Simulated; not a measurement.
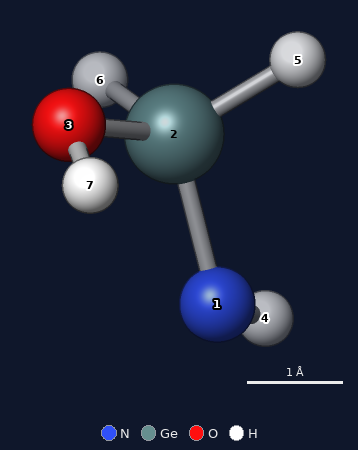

**Figure 1.** The input geometry (ball-and-stick view, seen at a tilt; atoms are numbered from 1 in the order of the input). Sticks mark near contacts.

**Geometry relaxation of GeNH₄O (part 1 of 2)**

System: GeNH₄O, multiplicity 2, SMILES [NH][GeH2][OH].
Method: HF/6-31G*, UHF.

The geometry comes from this level: PBE0-D4/def2-TZVP. Figures and captions count atoms from 1; the log counts them from 0 in places.

**Input file**
```yaml
crystal:
  periodic: [false, false, false]
  atoms:
    - {symbol: N, position_ang: [-1.180000, -0.629600, -0.704300]}
    - {symbol: Ge, position_ang: [0.091800, 0.357900, 0.227300]}
    - {symbol: O, position_ang: [1.488100, -0.708500, 0.454200]}
    - {symbol: H, position_ang: [-2.073700, -0.127300, -0.724700]}
    - {symbol: H, position_ang: [0.468500, 1.575300, -0.644200]}
    - {symbol: H, position_ang: [-0.348300, 0.758200, 1.642900]}
    - {symbol: H, position_ang: [1.614800, -1.294000, -0.296700]}
basis:
  gaussian:
    orbitals: "6-31G*"
magnetization:
  spin_polarized: true
  initial_magnetization: 1
hamiltonian:
  xc: hf
relax:
  f_tol: 0.002
output:
  orbitals: {seedname: orbitals}
```

Command:
```bash
dft run input.yaml --threads 1 --pin off --max-ram 3480MiB --events-out events.jsonl --progress --plain --runs-dir runs
```

**Output**
```
The last accepted step is kept in runs//last_step.txt (removed where the run ends without a failure and the disk answers)
Functional definition: HF
  name "HF"
  exchange = exact_x
  correlation = 0
787 factors; integrals over basis functions are off by at most 4.2e-4 eV
mean field evaluation 1: about -60042.5021 eV, gradient 2.8e1 eV
mean field evaluation 2: about -60042.5339 eV, gradient 2.8e1 eV
mean field evaluation 4: about -60046.7211 eV, gradient 3.0e0 eV
mean field evaluation 8: about -60046.8432 eV, gradient 2.3e-1 eV
mean field evaluation 16: about -60046.2166 eV, gradient 2.0e0 eV
mean field evaluation 32: about -60045.4188 eV, gradient 1.7e-1 eV
mean field -60046.84458713 eV, -2206.6808373640 hartree, gradient 5.1e-5 eV, S^2 0.759385; 0 other end points of the search recorded, 0 dependent functions left out
the calculation of the forces begins
reference -60046.84458713 eV, -2206.6808373640 hartree; 26, 25 occupied and 47, 48 virtual orbitals, 787 factors
relax step   1: F+E_penalty+E_count = -60046.84458713 eV  Δ(F+E_penalty+E_count) = +0.000e0 eV  max|allowed force component| = 6.534e-1 eV/Å  Δτ_max = 0.0000 Å  (105 SCF iters, accepted)
these checks for a lower state are left out or cut short: starts, cluster_reference, orbital_swaps, neighbouring_geometries, increment
787 factors; integrals over basis functions are off by at most 4.1e-4 eV
mean field evaluation 64: about -60046.8579 eV, gradient 2.8e-1 eV
mean field -60046.85818446 eV, -2206.6813370566 hartree, gradient 1.8e-5 eV, S^2 0.759302; 0 other end points of the search recorded, 0 dependent functions left out
[... from here on the field's lines of each further geometry are left out, up to the last ...]
relax step   2: F+E_penalty+E_count = -60046.85818446 eV  Δ(F+E_penalty+E_count) = -1.360e-2 eV  max|allowed force component| = 1.750e-1 eV/Å  Δτ_max = 0.0256 Å  (64 SCF iters, accepted)
relax step   3: F+E_penalty+E_count = -60046.86029537 eV  Δ(F+E_penalty+E_count) = -2.111e-3 eV  max|allowed force component| = 3.935e-2 eV/Å  Δτ_max = 0.0153 Å  (54 SCF iters, accepted)
relax step   4: F+E_penalty+E_count = -60046.86076160 eV  Δ(F+E_penalty+E_count) = -4.662e-4 eV  max|allowed force component| = 3.158e-2 eV/Å  Δτ_max = 0.0130 Å  (53 SCF iters, accepted)
relax step   5: F+E_penalty+E_count = -60046.86101716 eV  Δ(F+E_penalty+E_count) = -2.556e-4 eV  max|allowed force component| = 2.557e-2 eV/Å  Δτ_max = 0.0216 Å  (63 SCF iters, accepted)
relax step   6: F+E_penalty+E_count = -60046.86138759 eV  Δ(F+E_penalty+E_count) = -3.704e-4 eV  max|allowed force component| = 1.235e-2 eV/Å  Δτ_max = 0.0348 Å  (61 SCF iters, accepted)
relax step   7: F+E_penalty+E_count = -60046.86061400 eV  Δ(F+E_penalty+E_count) = +7.736e-4 eV  max|allowed force component| = 2.544e-1 eV/Å  Δτ_max = 0.0546 Å  (64 SCF iters, rejected (line search))
relax step   8: F+E_penalty+E_count = -60046.86152569 eV  Δ(F+E_penalty+E_count) = -1.381e-4 eV  max|allowed force component| = 1.152e-2 eV/Å  Δτ_max = 0.0229 Å  (64 SCF iters, accepted)
relax step   9: F+E_penalty+E_count = -60046.86109095 eV  Δ(F+E_penalty+E_count) = +4.347e-4 eV  max|allowed force component| = 1.999e-1 eV/Å  Δτ_max = 0.0437 Å  (61 SCF iters, rejected (line search))
relax step  10: F+E_penalty+E_count = -60046.86158809 eV  Δ(F+E_penalty+E_count) = -6.240e-5 eV  max|allowed force component| = 2.906e-2 eV/Å  Δτ_max = 0.0184 Å  (67 SCF iters, accepted)
relax step  11: F+E_penalty+E_count = -60046.86160421 eV  Δ(F+E_penalty+E_count) = -1.612e-5 eV  max|allowed force component| = 3.194e-2 eV/Å  Δτ_max = 0.0084 Å  (54 SCF iters, accepted)
relax step  12: F+E_penalty+E_count = -60046.86165661 eV  Δ(F+E_penalty+E_count) = -5.241e-5 eV  max|allowed force component| = 3.874e-3 eV/Å  Δτ_max = 0.0101 Å  (55 SCF iters, accepted)
relax step  13: F+E_penalty+E_count = -60046.86167274 eV  Δ(F+E_penalty+E_count) = -1.612e-5 eV  max|allowed force component| = 1.044e-3 eV/Å  Δτ_max = 0.0077 Å  (53 SCF iters, accepted)
relax step  14: F+E_penalty+E_count = -60046.86166889 eV  Δ(F+E_penalty+E_count) = +3.844e-6 eV  max|allowed force component| = 4.334e-2 eV/Å  Δτ_max = 0.0235 Å  (63 SCF iters, rejected (line search))
relax step  15: F+E_penalty+E_count = -60046.86168613 eV  Δ(F+E_penalty+E_count) = -1.339e-5 eV  max|allowed force component| = 9.593e-3 eV/Å  Δτ_max = 0.0115 Å  (53 SCF iters, accepted)
relax step  16: F+E_penalty+E_count = -60046.86169202 eV  Δ(F+E_penalty+E_count) = -5.898e-6 eV  max|allowed force component| = 1.793e-2 eV/Å  Δτ_max = 0.0116 Å  (54 SCF iters, accepted)
relax step  17: F+E_penalty+E_count = -60046.86169650 eV  Δ(F+E_penalty+E_count) = -4.473e-6 eV  max|allowed force component| = 1.030e-2 eV/Å  Δτ_max = 0.0033 Å  (52 SCF iters, accepted)
relax step  18: F+E_penalty+E_count = -60046.86169983 eV  Δ(F+E_penalty+E_count) = -3.330e-6 eV  max|allowed force component| = 2.232e-3 eV/Å  Δτ_max = 0.0029 Å  (41 SCF iters, accepted)
relax step  19: F+E_penalty+E_count = -60046.86170086 eV  Δ(F+E_penalty+E_count) = -1.038e-6 eV  max|allowed force component| = 1.269e-3 eV/Å  Δτ_max = 0.0033 Å  (52 SCF iters, accepted)
relax step  20: F+E_penalty+E_count = -60046.86170151 eV  Δ(F+E_penalty+E_count) = -6.425e-7 eV  max|allowed force component| = 7.434e-3 eV/Å  Δτ_max = 0.0078 Å  (52 SCF iters, accepted)
the calculation of the forces begins
reference -60046.86170227 eV, -2206.6814663339 hartree; 26, 25 occupied and 47, 48 virtual orbitals, 787 factors
relax step  21: F+E_penalty+E_count = -60046.86170227 eV  Δ(F+E_penalty+E_count) = -7.677e-7 eV  max|allowed force component| = 1.659e-3 eV/Å  Δτ_max = 0.0003 Å  (45 SCF iters, accepted)
787 factors; integrals over basis functions are off by at most 4.0e-4 eV
mean field evaluation 192: about -60045.5127 eV, gradient 1.8e1 eV
mean field evaluation 224: about -60043.8961 eV, gradient 1.8e1 eV
```

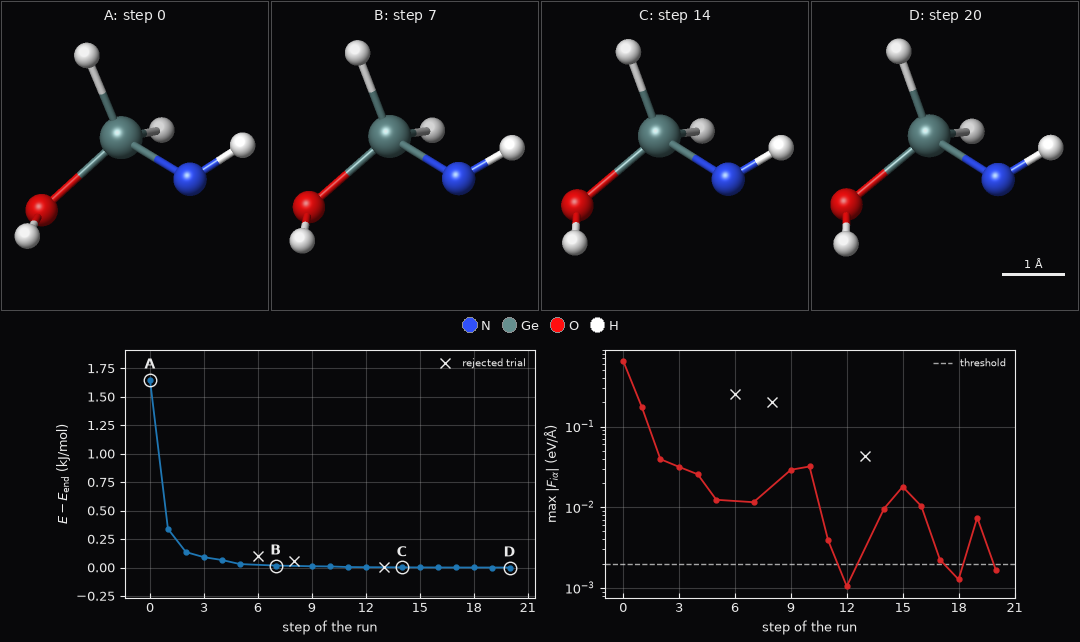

**Figure 2.** Frames of the relaxation (ball-and-stick view, seen at a tilt) above the curves, on which the letters mark them (the first geometry is step 0 here and step 1 in the log).

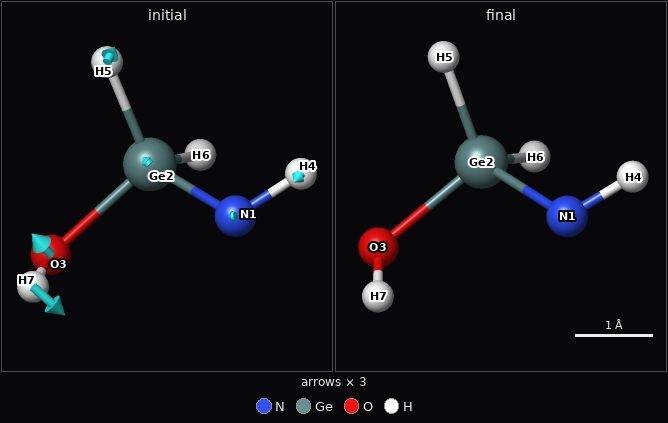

**Figure 3.** Before (left) and after (right) the relaxation, at one scale (ball-and-stick view, seen at a tilt). The teal arrows give the displacements, magnified 3 times. The largest move after the best rigid fit is that of H7, 0.20 Å. By element the largest moves are H 0.20 Å, O 0.15 Å, Ge 0.04 Å, N 0.04 Å. Among the contacts that change: N1–H4 1.025 → 1.011 Å, O3–H7 0.961 → 0.949 Å, Ge2–O3 1.772 → 1.762 Å, Ge2–H5 1.544 → 1.537 Å. Among the angles that change: O3–Ge2–H6 105.4° → 108.5°, N1–Ge2–H6 113.8° → 111.4°, Ge2–N1–H4 110.2° → 112.5°. The energy falls by 1.65 kJ/mol in 20 geometry steps. The largest force component goes from 0.65 to 0.0017 eV/Å. The line search rejected the trial steps at points 6, 8, 13 (counted from 0) and went back. (Atoms are counted from 1 in the order of the input.)

```
mean field -60046.86170227 eV, -2206.6814663339 hartree, gradient 3.3e-5 eV, S^2 0.759266; 1 other end points of the search recorded, 0 dependent functions left out
the calculation of the forces begins
reference -60046.86170227 eV, -2206.6814663339 hartree; 26, 25 occupied and 47, 48 virtual orbitals, 787 factors
Total energy: -60046.86170227 eV, -2206.6814663339 hartree
Atom 0 at    -1.146912    -0.629349    -0.692975 Å, force     0.000319     0.000066     0.000090 eV/Å
Atom 1 at     0.121648     0.389772     0.217720 Å, force     0.000350    -0.000133     0.000283 eV/Å
Atom 2 at     1.551035    -0.633577     0.338304 Å, force    -0.000580    -0.001566    -0.001488 eV/Å
Atom 3 at    -2.045399    -0.169542    -0.747377 Å, force    -0.000145     0.000079    -0.000032 eV/Å
Atom 4 at     0.440797     1.652831    -0.598419 Å, force    -0.000057    -0.000102    -0.000113 eV/Å
Atom 5 at    -0.350836     0.734513     1.636994 Å, force    -0.000153    -0.000002     0.000011 eV/Å
Atom 6 at     1.490867    -1.412648    -0.199746 Å, force     0.000264     0.001659     0.001250 eV/Å
Dipole moment:    -0.379777     0.245904    -0.073461 e Å
```

**Trajectory as extended XYZ (Å, eV, eV/Å), 21 frames, from step=1 to step=21**
```
7
Properties=species:S:1:pos:R:3:forces:R:3 step=1 energy=-60046.84459
N    -1.1800   -0.6296   -0.7043   -0.6368   0.3648  -0.0071
Ge    0.0918    0.3579    0.2273    0.4278  -0.0628   0.1585
O     1.4881   -0.7085    0.4542   -0.1288  -0.2588  -0.6534
H    -2.0737   -0.1273   -0.7247    0.4756  -0.3718  -0.0279
H     0.4685    1.5753   -0.6442   -0.0428  -0.0473   0.0588
H    -0.3483    0.7582    1.6429   -0.0672   0.0165  -0.0872
H     1.6148   -1.2940   -0.2967   -0.0277   0.3595   0.5584
7
Properties=species:S:1:pos:R:3:forces:R:3 step=2 energy=-60046.85818
N    -1.1826   -0.6165   -0.7047   -0.1526   0.0819  -0.0015
Ge    0.1053    0.3567    0.2275    0.0996  -0.0317   0.0331
O     1.4977   -0.7107    0.4418   -0.1525   0.0284  -0.1750
H    -2.0781   -0.1384   -0.7137    0.1476  -0.1029  -0.0030
H     0.4706    1.5805   -0.6324    0.0232  -0.0078   0.0058
H    -0.3677    0.7649    1.6276    0.0163  -0.0194   0.0079
H     1.6160   -1.3045   -0.2916    0.0184   0.0515   0.1328
7
Properties=species:S:1:pos:R:3:forces:R:3 step=3 energy=-60046.86029
N    -1.1786   -0.6137   -0.7092    0.0394   0.0070   0.0056
Ge    0.1060    0.3638    0.2249    0.0057  -0.0081   0.0072
O     1.4927   -0.7030    0.4344   -0.0298   0.0256  -0.0167
H    -2.0780   -0.1532   -0.7099   -0.0358   0.0023  -0.0049
H     0.4801    1.5880   -0.6295   -0.0048   0.0066   0.0033
H    -0.3645    0.7608    1.6288    0.0011   0.0042   0.0031
H     1.6036   -1.3106   -0.2850    0.0242  -0.0376   0.0024
7
Properties=species:S:1:pos:R:3:forces:R:3 step=4 energy=-60046.86076
N    -1.1747   -0.6102   -0.7142    0.0316  -0.0003   0.0045
Ge    0.1073    0.3671    0.2237   -0.0143   0.0032  -0.0051
O     1.4939   -0.6991    0.4292    0.0032   0.0024  -0.0060
H    -2.0798   -0.1611   -0.7079   -0.0216   0.0078   0.0000
H     0.4795    1.5950   -0.6259   -0.0033   0.0035   0.0008
H    -0.3626    0.7611    1.6289   -0.0012   0.0001   0.0029
H     1.5978   -1.3208   -0.2793    0.0056  -0.0166   0.0030
```

Run time: the run behind this (7 atoms in its input) took 38 s on one thread of Arm Neoverse V2. The host was shared, and the program was a development build.
